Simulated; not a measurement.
**SnGe15: gaps at several levels of theory**

Aim: the gap, band edges and levels at named points of SnGe15.

Computed with an electronic-structure code (DFT PBEsol, scalar-relativistic, plane waves, PAW, unless a step's input says otherwise).

That is the level of the relaxation; later steps name their own.

## 1. The system as given

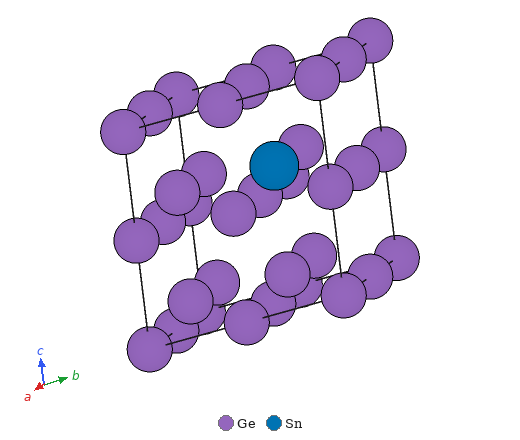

Start, viewed slightly off an axis; germanium purple, tin blue. Atoms on the faces are drawn again on the opposite ones.

As a file:

```cif
data_structure
_symmetry_space_group_name_H-M 'F-43m'
_symmetry_Int_Tables_number 216
_cell_length_a 11.9843
_cell_length_b 11.9843
_cell_length_c 11.9843
_cell_angle_alpha 90.000
_cell_angle_beta 90.000
_cell_angle_gamma 90.000
_cell_volume 1721.24
loop_
_atom_site_label
_atom_site_type_symbol
_atom_site_symmetry_multiplicity
_atom_site_Wyckoff_symbol
_atom_site_fract_x
_atom_site_fract_y
_atom_site_fract_z
_atom_site_occupancy
Ge1 Ge 16 e 0.37500 0.12500 0.37500 1
Ge2 Ge 16 e 0.37500 0.37500 0.62500 1
Ge3 Ge 4 a 0.50000 0.50000 0.00000 1
Ge4 Ge 24 g 0.75000 0.50000 0.25000 1
Sn1 Sn 4 b 0.50000 0.50000 0.50000 1
```

## 2. Quick check of gap, pressure and forces

Contents of input.yaml:

```yaml
crystal:
  lattice:
    - [0.0, 5.99216606, 5.99216606]
    - [5.99216606, 0.0, 5.99216606]
    - [5.99216606, 5.99216606, 0.0]
  atoms:
    - { symbol: Ge, position: [0.0, 0.0, 0.0] }
    - { symbol: Ge, position: [0.0, 0.0, 0.5] }
    - { symbol: Ge, position: [0.0, 0.5, 0.0] }
    - { symbol: Ge, position: [0.0, 0.5, 0.5] }
    - { symbol: Ge, position: [0.5, 0.0, 0.0] }
    - { symbol: Ge, position: [0.5, 0.0, 0.5] }
    - { symbol: Ge, position: [0.5, 0.5, 0.0] }
    - { symbol: Ge, position: [0.5, 0.5, 0.5] }
    - { symbol: Ge, position: [0.125, 0.125, 0.125] }
    - { symbol: Ge, position: [0.125, 0.125, 0.625] }
    - { symbol: Ge, position: [0.125, 0.625, 0.125] }
    - { symbol: Ge, position: [0.125, 0.625, 0.625] }
    - { symbol: Ge, position: [0.625, 0.125, 0.125] }
    - { symbol: Ge, position: [0.625, 0.125, 0.625] }
    - { symbol: Ge, position: [0.625, 0.625, 0.125] }
    - { symbol: Sn, position: [0.625, 0.625, 0.625] }
basis:
  ecutwfc: 420
kpoints:
  mp_grid: { grid: [4, 4, 4] }
hamiltonian:
  xc: pbesol
scf:
  occupations: { method: gaussian, width: 0.1 }
output:
  forces: true
  stress: true
  eigenvalues: true
```

Command:

```
$ dft run input.yaml --threads 4 --pin off --max-ram 10240MiB --backend cpu --events-out ev --progress --plain --runs-dir out
```

The log of the run:

```text
Warning: RAYON_NUM_THREADS=4 ignored (pool sized by the plan → 4); use --threads N
Engine: dft, x86_64-unknown-linux-gnu
Pseudopotentials: kind: paw
Pseudopotential: Ge, paw, valence charge 14, recommended cutoff 420 eV (normal), Ge.paw
Pseudopotential: Sn, paw, valence charge 14, recommended cutoff 420 eV (normal), Sn.paw
Functional definition: PBEsol
  exchange = pbesol_x
  correlation = pbesol_c
Crystal: 16 atoms, lattice volume = 430.310 Å³
Basis set: ecut = 420 eV, 8393 PW (Γ), exchange–correlation on 120×120×120 points (8 copies of the dense FFT grid, shifted against one another)
Bands: 135, of which v1, the nominal top of the filled ones, is band 112 counted from 1 (111 counted from 0)
Symmetry: 24 space group operations
Space group: F-43m (ITA 216), of the structure as read, at distance tolerance 7.5e-5 Å
k-points: 8 of 64 (time reversal used)
Non-local potential: Ge, projectors of the file, l = 0: 2, l = 1: 2, l = 2: 3, l = 3: 1
Non-local potential: Sn, projectors of the file, l = 0: 2, l = 1: 2, l = 2: 2, l = 3: 2
PAW form: soft (Blöchl's): semilocal exchange-correlation on the pseudo side does not see the compensation charge
PAW frozen core: Ge, regenerated for the run's functional, and the local potential with it (the file was generated under x = pbe(κ = 0.804, μ = 0.2195149727645171), c = pbe(β = 0.06672455060314922))
PAW frozen core: Sn, regenerated for the run's functional, and the local potential with it (the file was generated under x = pbe(κ = 0.804, μ = 0.2195149727645171), c = pbe(β = 0.06672455060314922))
PAW one-centre angular grid: Ge, 590 points (default); XC on 64 Gauss nodes
PAW one-centre angular grid: Sn, 590 points (default); XC on 64 Gauss nodes
Initial density: superposition of atomic densities (neutral atoms: chi_scale 0, normalization atom), corrected by the library's trained network
Initial wavefunctions: pseudopotential atomic-orbital guess
Functional: x = pbesol(κ = 0.804, μ = 0.12345679012345678), c = pbesol(β = 0.046)
SCF iter   1: F=—  HF=-69750.506310 eV  |F-HF|=—  |Δ(HF+E_count)|=         —  Δρ=2.93e-3  dr2=5.85e-2  ethr=1.77e-3  ⟨swp⟩=6.0  Hψ=3830  notcnv=0
preconditioner: auto → LDOS  [metal: Δε(μ)=0.073 eV  Ē_g=21.712 eV  σ=0.100 eV  W_gap=0.38  n_scr=112 (ndim 8)  ℏωp=26.8 eV  f_vac=0.115  D(μ)=4.12/eV (n_scr^D=14)  β→1.0]
SCF iter   2: F=—  HF=-69750.498101 eV  |F-HF|=—  |Δ(HF+E_count)|=   8.21e-3  Δρ=1.30e-3  dr2=1.35e-2  ethr=2.61e-5  ⟨swp⟩=2.0  Hψ=2152  notcnv=0  defer=15
SCF iter   3: F=—  HF=-69750.492688 eV  |F-HF|=—  |Δ(HF+E_count)|=   5.41e-3  Δρ=6.72e-4  dr2=3.20e-3  ethr=6.03e-6  ⟨swp⟩=2.0  Hψ=1858  notcnv=0  defer=15
SCF iter   4: F=—  HF=-69750.491266 eV  |F-HF|=—  |Δ(HF+E_count)|=   1.42e-3  Δρ=1.89e-4  dr2=2.47e-4  ethr=1.43e-6  ⟨swp⟩=2.0  Hψ=1854  notcnv=0  defer=15
SCF iter   5: F=—  HF=-69750.491151 eV  |F-HF|=—  |Δ(HF+E_count)|=   1.15e-4  Δρ=3.18e-5  dr2=1.19e-5  ethr=1.10e-7  ⟨swp⟩=2.0  Hψ=1854  notcnv=0  defer=15
SCF iter   6: F=—  HF=-69750.491330 eV  |F-HF|=—  |Δ(HF+E_count)|=   1.79e-4  Δρ=3.58e-6  dr2=6.31e-8  ethr=4.46e-11  ⟨swp⟩=9.6  Hψ=5783  notcnv=0
SCF iter   7: F=-69750.491330 eV  HF=-69750.491330 eV  |F-HF|=2.66e-9  |Δ(HF+E_count)|=   1.94e-8  Δρ=8.85e-7  dr2=4.72e-9  ethr=2.81e-11  ⟨swp⟩=3.0  Hψ=3263  notcnv=0
SCF 1 converged in 7 iterations: F = -69750.491330 eV  dr2 = 4.72e-9
SCF converged after 7 iterations
Free energy (F): -69750.491330 eV
Harris-Foulkes:  -69750.491330 eV  (|F-HF|=2.66e-9)
Internal energy: -69750.470909 eV  (E = F + TS)
E sigma→0 (E₀):  -69750.481119 eV
Entropy (-TS):   -0.020421 eV (-1.276 meV/atom)
Fermi energy:    6.433977 eV
--- Per-component energies (eV) ---
  E_band       = -2741.134560
  E_kinetic    = 1833.062428
  E_local      = -39901.905146  (includes V_loc(G=0)·N_el)
  E_nonlocal   = 6254.085630
  E_hartree    = 17577.191484
  E_xc         = -1489.046660
  E_vxc        = -1048.361868  (∫ρ·V_xc dr)
  E_paw        = -33740.315425  (= ΣΔE_a)
  E_vpaw       = -5032.402907  (= ΣTr[D̂ρ^β])
  E_aug_tail   = 0.003917  (compensation charges beyond the density's cutoff)
  E_ewald      = -20297.601020
  E_core_change = 14.053883  (= ΣΔE_core)
  E_smearing   = -0.020421  (= −TS)
  E_closure    = -0.000000  (closes the sum)
  Σ components = -69750.491330   (vs F -69750.491330, Δ=0.00e0)
--- Forces (eV/Å), atoms counted from 1 ---
  atom   1  Ge     0.00469047     0.00469047     0.00469047
  atom   2  Ge    -0.00469047    -0.00469047     0.00469047
  atom   3  Ge    -0.00469047     0.00469047    -0.00469047
  atom   4  Ge    -0.57467699     0.57467699     0.57467699
  atom   5  Ge     0.00469047    -0.00469047    -0.00469047
  atom   6  Ge     0.57467699    -0.57467699     0.57467699
  atom   7  Ge     0.57467699     0.57467699    -0.57467699
  atom   8  Ge    -0.57467699    -0.57467699    -0.57467699
  atom   9  Ge    -0.00000000     0.00000000     0.00000000
  atom  10  Ge    -0.00000000     0.00000000     0.06154280
  atom  11  Ge    -0.00000000     0.06154280    -0.00000000
  atom  12  Ge    -0.06154280     0.00000000     0.00000000
  atom  13  Ge     0.06154280     0.00000000     0.00000000
  atom  14  Ge    -0.00000000    -0.06154280     0.00000000
  atom  15  Ge    -0.00000000     0.00000000    -0.06154280
  atom  16  Sn    -0.00000000     0.00000000    -0.00000000
  max |Σ_I F_I| component: 5.76e-16 eV/Å
--- Stress (GPa, compression-positive) ---
       -5.959945       0.000000      -0.000000
       -0.000000      -5.959945       0.000000
       -0.000000       0.000000      -5.959945
  P = ⅓ Tr σ = -5.9599 GPa (-59.599 kbar)
--- Band table (eV; the first three rows and the last of 8) ---
  k-point 0: bands = ["-18.0331", "-18.0331", "-18.0331", "-18.0319", "-18.0319", "-18.0319", "-18.0232", "-18.0232", "-18.0197", "-18.0197", "-18.0197", "-18.0171", "-18.0171", "-18.0171", "-17.9974", "-17.9974", "-17.9974", "-17.9969", "-17.9829", "-17.9829", "-17.9803", "-17.9803", "-17.9803", "-17.9711", "-17.9686", "-17.9686", "-17.9595", "-17.9595", "-17.9595", "-17.9571", "-17.9571", "-17.9571", "-17.9344", "-17.9344", "-17.9176", "-17.9176", "-17.9176", "-17.9174", "-17.9085", "-17.9085", "-17.9085", "-17.8952", "-17.8952", "-17.8806", "-17.8806", "-17.8806", "-17.8795", "-17.8788", "-17.8788", "-17.8725", "-17.8725", "-17.8725", "-17.8670", "-17.8670", "-17.8670", "-17.8618", "-17.8520", "-17.8520", "-17.8520", "-17.8510", "-17.8510", "-17.8445", "-17.8445", "-17.8445", "-17.8272", "-17.8272", "-17.8272", "-17.8239", "-17.8239", "-17.8216", "-17.8216", "-17.8216", "-17.8122", "-17.8122", "-17.8122", "-14.7965", "-14.7965", "-14.7965", "-14.7573", "-14.7573", "-4.9988", "-3.2773", "-3.2773", "-3.2773", "-3.2303", "-1.7443", "-1.7443", "-1.7443", "-1.7080", "-1.7080", "-1.5015", "-0.3897", "-0.3897", "-0.3897", "-0.1277", "4.0635", "4.0635", "4.0635", "4.0665", "4.0665", "4.0665", "5.2886", "5.4376", "5.4376", "5.4376", "5.4594", "5.4594", "5.4896", "5.4896", "5.4896", "6.2547", "6.2547", "6.2547", "6.6258", "6.6540", "6.6540", "6.6540", "7.4008", "7.4008", "7.4366", "7.4366", "7.4366", "7.7440", "9.0630", "9.0630", "9.0630", "10.1566", "10.1566", "10.1811", "10.1811", "10.1811", "10.2750", "10.2750", "10.2750", "12.3955"]
  k-point 1: bands = ["-18.0370", "-18.0370", "-18.0370", "-18.0330", "-18.0320", "-18.0320", "-18.0276", "-18.0276", "-18.0222", "-18.0222", "-18.0206", "-18.0192", "-18.0169", "-18.0169", "-17.9989", "-17.9952", "-17.9952", "-17.9920", "-17.9817", "-17.9817", "-17.9800", "-17.9765", "-17.9765", "-17.9645", "-17.9597", "-17.9597", "-17.9555", "-17.9555", "-17.9530", "-17.9528", "-17.9513", "-17.9513", "-17.9357", "-17.9357", "-17.9268", "-17.9167", "-17.9167", "-17.9149", "-17.9098", "-17.9098", "-17.9000", "-17.8985", "-17.8985", "-17.8972", "-17.8902", "-17.8902", "-17.8807", "-17.8805", "-17.8805", "-17.8757", "-17.8744", "-17.8744", "-17.8685", "-17.8685", "-17.8682", "-17.8631", "-17.8602", "-17.8602", "-17.8524", "-17.8520", "-17.8520", "-17.8399", "-17.8388", "-17.8388", "-17.8263", "-17.8263", "-17.8261", "-17.8209", "-17.8209", "-17.8183", "-17.8183", "-17.8177", "-17.8127", "-17.8111", "-17.8111", "-14.7965", "-14.7965", "-14.7965", "-14.7573", "-14.7573", "-4.8360", "-3.6944", "-3.1886", "-3.1886", "-3.1494", "-2.4157", "-2.4157", "-2.3438", "-0.9537", "-0.9537", "-0.8245", "-0.3368", "-0.3368", "-0.1422", "0.4532", "3.6699", "3.6699", "3.6700", "3.9437", "4.2124", "4.2171", "4.2171", "4.2904", "4.2904", "4.3617", "5.1558", "5.1847", "5.1847", "5.5801", "5.5801", "6.3777", "6.3777", "6.4530", "7.0360", "7.5029", "7.5029", "7.5412", "7.5412", "7.5502", "7.8782", "8.4270", "8.4270", "8.6080", "9.4352", "9.4352", "9.6584", "9.9443", "9.9443", "10.0740", "10.2041", "10.2041", "10.7793", "10.8381", "10.8381", "13.1064"]
  k-point 2: bands = ["-18.0410", "-18.0405", "-18.0405", "-18.0331", "-18.0331", "-18.0328", "-18.0296", "-18.0296", "-18.0235", "-18.0235", "-18.0215", "-18.0210", "-18.0181", "-18.0181", "-17.9989", "-17.9943", "-17.9943", "-17.9905", "-17.9815", "-17.9815", "-17.9787", "-17.9689", "-17.9689", "-17.9624", "-17.9622", "-17.9622", "-17.9455", "-17.9455", "-17.9454", "-17.9374", "-17.9374", "-17.9364", "-17.9334", "-17.9334", "-17.9306", "-17.9237", "-17.9197", "-17.9197", "-17.9139", "-17.9139", "-17.9090", "-17.9090", "-17.9089", "-17.8931", "-17.8931", "-17.8930", "-17.8878", "-17.8878", "-17.8874", "-17.8804", "-17.8730", "-17.8730", "-17.8697", "-17.8697", "-17.8695", "-17.8650", "-17.8650", "-17.8621", "-17.8526", "-17.8526", "-17.8523", "-17.8373", "-17.8347", "-17.8347", "-17.8274", "-17.8274", "-17.8249", "-17.8202", "-17.8202", "-17.8144", "-17.8137", "-17.8137", "-17.8132", "-17.8099", "-17.8099", "-14.7965", "-14.7965", "-14.7965", "-14.7573", "-14.7573", "-4.3728", "-4.3612", "-2.9203", "-2.9203", "-2.9042", "-2.8962", "-2.8962", "-2.8043", "-0.4409", "-0.4409", "-0.3941", "-0.3830", "-0.3830", "-0.0598", "1.9594", "2.1507", "3.4710", "3.4715", "3.4715", "3.5152", "3.5152", "3.5410", "4.6065", "4.6357", "4.6357", "4.6434", "4.6460", "4.6460", "5.8961", "5.8961", "5.9326", "5.9326", "6.7159", "6.8498", "7.8713", "7.8713", "7.9064", "7.9064", "7.9130", "8.2040", "9.9682", "9.9682", "10.0255", "10.0255", "10.1795", "10.1795", "10.1910", "10.2093", "10.2093", "10.5109", "11.2662", "11.4495", "11.5611", "11.5611", "11.5786"]
  k-point 7: bands = ["-18.0435", "-18.0422", "-18.0389", "-18.0355", "-18.0333", "-18.0330", "-18.0311", "-18.0283", "-18.0268", "-18.0265", "-18.0260", "-18.0218", "-18.0215", "-18.0152", "-18.0009", "-17.9953", "-17.9938", "-17.9867", "-17.9828", "-17.9758", "-17.9665", "-17.9628", "-17.9609", "-17.9604", "-17.9562", "-17.9560", "-17.9491", "-17.9482", "-17.9437", "-17.9433", "-17.9381", "-17.9372", "-17.9321", "-17.9306", "-17.9278", "-17.9203", "-17.9197", "-17.9195", "-17.9144", "-17.9104", "-17.9089", "-17.9056", "-17.9035", "-17.8994", "-17.8991", "-17.8989", "-17.8975", "-17.8953", "-17.8864", "-17.8789", "-17.8785", "-17.8773", "-17.8749", "-17.8736", "-17.8724", "-17.8698", "-17.8654", "-17.8607", "-17.8556", "-17.8495", "-17.8478", "-17.8409", "-17.8291", "-17.8285", "-17.8279", "-17.8271", "-17.8220", "-17.8217", "-17.8178", "-17.8170", "-17.8133", "-17.8119", "-17.8102", "-17.8100", "-17.8088", "-14.7965", "-14.7965", "-14.7965", "-14.7573", "-14.7573", "-3.9498", "-3.9475", "-3.9465", "-3.9416", "-2.6240", "-2.6173", "-2.5994", "-2.5175", "-0.7113", "-0.7013", "-0.6757", "-0.4681", "1.2347", "1.2793", "1.2867", "1.6503", "3.0166", "3.0466", "3.0942", "3.0958", "4.2451", "4.2509", "4.2654", "4.2824", "4.3683", "4.3794", "4.3799", "4.3860", "5.2755", "5.2757", "5.2906", "5.2982", "8.6529", "8.6533", "8.7090", "8.7204", "8.7726", "8.8270", "8.8297", "8.8503", "8.8726", "8.8922", "8.9890", "9.2317", "10.6267", "10.6484", "10.6847", "10.7348", "11.0236", "11.0436", "11.0442", "11.0738", "11.1710", "11.1819", "11.1852"]
```

Run time: 22 s. Hardware: 4 threads of Intel Xeon at 2.50GHz (Skylake/Cascade Lake), shared host; peak memory 1.4 GiB.

Read-out: pressure -6.0 GPa, largest force 1.00 eV/Å, gap on this mesh none (metal). The gap decides the next run's mesh: 6×6×6 points.

(Continued in part 2 of 2.)
